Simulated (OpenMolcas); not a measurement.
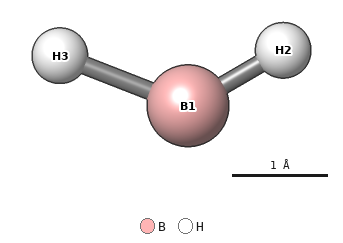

Figure 1. The input geometry (ball-and-stick view, seen on its broad side; atoms are numbered from 1 in the order of the input). Bond lengths as drawn: B–H 1.16 to 1.45 Å.

# Single-point calculation, with input and output: BH₂ (part 1 of 2)

BH₂, multiplicity 2, SMILES [BH2], computed with HF/3-21G, ROHF (OpenMolcas 26.06).

A bond length was changed on purpose from its optimised value.

### The program's output
```
--- Start Module: gateway ---

                                              &GATEWAY

                       available to each process: 1.9 GB of memory, 1 thread

 Basis Set     1 Label: B.3-21G
 Basis set is read from library:.
 basistype.tbl is not found

 Basis Set     2 Label: H.3-21G
 Basis set is read from library:.
 basistype.tbl is not found

++    Symmetry information:
      ---------------------

                    Character Table for C1

                             E
                    a        1  x, y, xy, Rz, z, xz, Ry, yz, Rx, I
--

++    Basis set information:
      ----------------------

      Basis set label: B.3-21G.........

      Electronic valence basis set:
      ------------------
      Associated Effective Charge   5.000000 au
      Associated Actual Charge      5.000000 au
      Nuclear Model: Point charge

      Shell  nPrim  nBasis  Cartesian Spherical Contaminant
         s       6       3        X
         p       3       2        X

      Basis set label: H.3-21G.........

      Electronic valence basis set:
      ------------------
      Associated Effective Charge   1.000000 au
      Associated Actual Charge      1.000000 au
      Nuclear Model: Point charge

      Shell  nPrim  nBasis  Cartesian Spherical Contaminant
         s       3       2        X
--

++    Molecular structure info:
      -------------------------

                    ************************************************
                    **** Cartesian Coordinates / bohr, angstrom ****
                    ************************************************

     Center  Label                x              y              z                     x              y              z
        1      B1               0.877296      -0.005728       0.487918              0.464245      -0.003031       0.258195
        2      H2               0.909761       2.170386       0.738004              0.481425       1.148519       0.390535
        3      H3              -1.025857      -1.547856      -0.736294             -0.542860      -0.819090      -0.389630

                    ***************************************
                    *    InterNuclear Distances / bohr    *
                    ***************************************

               1 B1            2 H2            3 H3
    1 B1       0.000000
    2 H2       2.190678        0.000000
    3 H3       2.738402        4.443591        0.000000

                    *******************************************
                    *    InterNuclear Distances / angstrom    *
                    *******************************************

               1 B1            2 H2            3 H3
    1 B1       0.000000
    2 H2       1.159257        0.000000
    3 H3       1.449100        2.351447        0.000000

                    **************************************
                    *    Valence Bond Angles / degree    *
                    **************************************
                          Atom centers                 Phi
                      2 H2       1 B1       3 H3       128.37
--

            Nuclear Potential Energy              4.33332437 au

--- Stop Module: gateway /rc=_RC_ALL_IS_WELL_ ---

--- Start Module: seward ---

                                              &SEWARD

                       available to each process: 1.9 GB of memory, 1 thread

               SEWARD will generate:
                  Multipole Moment integrals up to order  2
                  Kinetic Energy integrals
                  Nuclear Attraction integrals (point charge)
                  One-Electron Hamiltonian integrals
                  Velocity integrals
                  Orbital angular momentum around (  0.7325   0.0433   0.4125 )
                  Velocity quadrupole around (  0.7325   0.0433   0.4125 )
                  Two-Electron Repulsion integrals

                   Integrals are discarded if absolute value <: 1.00E-14
                   Integral cutoff threshold is set to       <: 1.00E-16

            Nuclear Potential Energy              4.33332437 au

      Basis set specifications :
      Symmetry species         a
      Basis functions           13

--- Stop Module: seward /rc=_RC_ALL_IS_WELL_ ---

--- Start Module: scf ---

                                                &SCF

                       available to each process: 1.9 GB of memory, 1 thread

++    Input section:
      --------------

      Header of the integral files:

      Cartesian coordinates in angstrom:
      -----------------------------------------------------
      No.  Label        X            Y            Z
      -----------------------------------------------------
       1   B1         0.46424500  -0.00303100   0.25819500
       2   H2         0.48142500   1.14851900   0.39053500
       3   H3        -0.54286000  -0.81909000  -0.38963000
      -----------------------------------------------------
      Nuclear repulsion energy =    4.33332437
--

++    Orbital specifications:
      -----------------------

      Symmetry species               1
                                     a
      Frozen orbitals                0
      Occupied orbitals alpha        4
      Occupied orbitals beta         3
      Secondary orbitals alpha       9
      Secondary orbitals beta       10
      Deleted orbitals               0
      Total number of orbitals      13
      Number of basis functions     13
--

      Molecular charge                           0.000

++    Optimization specifications:
      ----------------------------

      SCF Algorithm: Conventional USCF
      D(i)-D(i-1) density differences are used
      Number of density matrices in core                 5
      Maximum number of NDDO SCF iterations            400
      Maximum number of HF SCF iterations              400
      Threshold for SCF energy change             1.00E-09
      Threshold for density matrix                1.00E-04
      Threshold for Fock matrix                   1.50E-04
      Threshold for linear dependence             1.00E-09
      Threshold at which DIIS is turned on        1.50E-01
      Maximum depth in the DIIS procedure                5
      Maximum depth in the BFGS Hessian update          30
      Threshold at which QNR/C2DIIS is turned on  7.50E-02
      Threshold for Norm(delta) (QNR/C2DIIS)      1.00E-03
      All orbitals punched on: UHFORB
--

      Input vectors read from INPORB
      Orbital file label: *Guess orbitals
      Start orbitals are scrambled in order to introduce symmetry breaking

++ Convergence information
                               UHF SCF        iterations: Energy and convergence statistics

Iter     Tot. SCF        One-elec.       Two-elec.     Energy      Max Dij or  Max Fij      DNorm      TNorm      AccCon     Time
         Energy          Energy          Energy        Change      Delta Norm                                                in Sec.
   1   -25.537602274   -41.515178150    11.644251508   0.00E+00    5.58E-01*   7.11E-02*    2.82E+00   1.28E+01   None         0.
   2   -25.110077140   -41.843649613    12.400248104   4.28E-01*   1.30E-01*   3.39E-01*    3.32E+00   1.31E+01   EDIIS        0.
   3   -25.576193161   -41.982971676    12.073454146  -4.66E-01*   4.37E-02*   1.84E-02*    4.90E-01   1.30E+01   c2DIIS       0.
   4   -25.578331707   -41.947829127    12.036173052  -2.14E-03*   4.45E-02*   8.15E-03*    1.47E-01   1.29E+01   QNRc2DIIS    0.
   5   -25.578867780   -41.946299215    12.034107066  -5.36E-04*   9.26E-02*   5.61E-03*    5.97E-02   1.29E+01   QNRc2DIIS    0.
   6   -25.579345004   -41.941184692    12.028515319  -4.77E-04*   4.23E-02*   3.81E-03*    1.04E-01   1.29E+01   QNRc2DIIS    0.
   7   -25.579468829   -41.940596079    12.027802881  -1.24E-04*   1.24E-01*   3.67E-03*    4.03E-02   1.29E+01   QNRc2DIIS    0.
   8   -25.579736370   -41.943109973    12.030049234  -2.68E-04*   3.04E-03*   4.70E-04*    1.21E-01   1.29E+01   QNRc2DIIS    0.
   9   -25.579738616   -41.943748344    12.030685359  -2.25E-06*   7.75E-03*   3.43E-04*    3.59E-03   1.29E+01   QNRc2DIIS    0.
  10   -25.579741534   -41.943611125    12.030545222  -2.92E-06*   9.84E-04    1.45E-04     9.82E-03   1.29E+01   QNRc2DIIS    0.
  11   -25.579741720   -41.943572854    12.030506765  -1.86E-07*   1.43E-03*   8.91E-05     1.44E-03   1.29E+01   QNRc2DIIS    0.
  12   -25.579741856   -41.943514855    12.030448630  -1.36E-07*   1.62E-04    2.23E-05     2.36E-03   1.29E+01   QNRc2DIIS    0.
  13   -25.579741860   -41.943513294    12.030447065  -4.01E-09*   8.57E-05    9.14E-06     2.42E-04   1.29E+01   QNRc2DIIS    0.
  14   -25.579741861   -41.943516198    12.030449969  -7.91E-10    1.86E-05    1.48E-06     1.51E-04   1.29E+01   QNRc2DIIS    0.

       Convergence after  14 Iterations
--

 *****************************************************************************************************************************
 *                                             SCF/KS-DFT Program, Final results                                             *
 *                                                       Final Results                                                       *
 *****************************************************************************************************************************

::    Total SCF energy                                -25.5797418607
      One-electron energy                             -41.9435161983
      Two-electron energy                              12.0304499686
      Nuclear repulsion energy                          4.3333243690
      Kinetic energy (interpolated)                    25.3309718885
      Virial theorem                                    1.0098207828
      Total spin, S(S+1)                                0.7520355394
      Total spin, S                                     0.5010172523
      Max non-diagonal density matrix element           0.0000069544
      Max non-diagonal Fock matrix element              0.0000013151

      All orbitals with orbital energies smaller than  E(LUMO)+0.5 are printed

++    Molecular orbitals:
      -------------------

      Title: UHF orbitals (alpha)

      Molecular orbitals for symmetry species 1: a

          Orbital            1         2         3         4         5         6         7
          Energy           -7.6286   -0.6881   -0.4963   -0.3513    0.0568    0.2441    0.3308
          Occ. No.          1.0000    1.0000    1.0000    1.0000    0.0000    0.0000    0.0000

--

      All orbitals with orbital energies smaller than  E(LUMO)+0.5 are printed

++    Molecular orbitals:
      -------------------

      Title: UHF orbitals (beta)

      Molecular orbitals for symmetry species 1: a

          Orbital            1         2         3         4         5         6         7
          Energy           -7.6097   -0.6360   -0.4726    0.0919    0.1075    0.2615    0.3677
          Occ. No.          1.0000    1.0000    1.0000    0.0000    0.0000    0.0000    0.0000

--

++    Molecular charges:
      ------------------

      Mulliken charges per centre and basis function type
      ---------------------------------------------------
```

Run time: the OpenMolcas run behind this (3 atoms in its input) took 2.3 s (wall time) on one thread of Arm Neoverse V1. Command: `pymolcas step1.input > step1.log`. The host was shared with other jobs.
